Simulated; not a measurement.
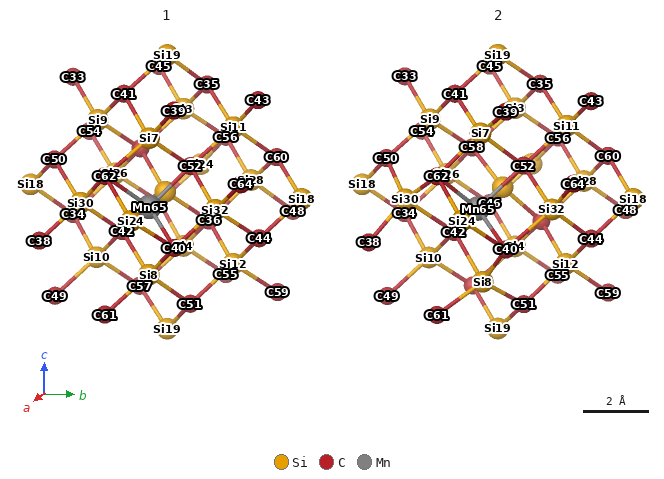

Two geometries of a defect cell of composition Si32C32Mn (cell charge +3), drawn at one scale. One is the start of a relaxation, the other its converged end. Style: ball-and-stick. Shown: the atoms within 5.0 Å of the atom that moves most (axes of the cell of the calculation (origin shifted)), slightly off an axis.

All numbers below come from an electronic-structure code, DFT, PBEsol, PAW, plane waves. Set-up: plane-wave cutoff 420 eV; k-point mesh 1 × 1 × 1; mesh shifted by (0.25, 0.25, 0.25); collinear spin; atoms relaxed in a fixed cell; force threshold 0.03 eV/Å; at most 80 steps.

**Which one is relaxed?**

Structure 2 is the relaxed one. The atoms of the start lie slightly off their symmetric places, so part of the fall in energy undoes that. After 13 geometry steps the energy has fallen by 3.601 eV per cell of the calculation. Largest force component: 6.6 eV/Å at the start, 0.014 eV/Å at the end. The largest move is that of a Si atom, 0.25 Å along [−2 1 1]. Largest moves by element: Si 0.25 Å, Mn 0.20 Å, C 0.10 Å. The lattice vectors keep their values. Among the contacts that change: Si–Si 3.089 → 3.524 Å, Mn–Si 2.117 → 2.428 Å, C–Si 1.880 → 2.148 Å, C–Si 1.904 → 2.148 Å. Bond angles that change, for instance: C–Si–C 108.1° → 119.2°, C–Si–C 108.9° → 119.3°, C–Si–C 109.5° → 119.2°.

Limits of the set-up: the cell is charged, on a uniform background, and energies carry no finite-size correction.

Cost: the run behind this (65 atoms in its input, 2 SCF iterations) took 17 s of wall time on one NVIDIA GB200 GPU, with 8 threads of Arm Neoverse V2. Launch command: `dft run in.yaml --threads 8 --pin off --max-ram 118750MiB --runs-dir r --events-out ev --progress --plain --backend cuda --devices 0, --max-vram 170GiB`. The host was shared, and the program was a development build.
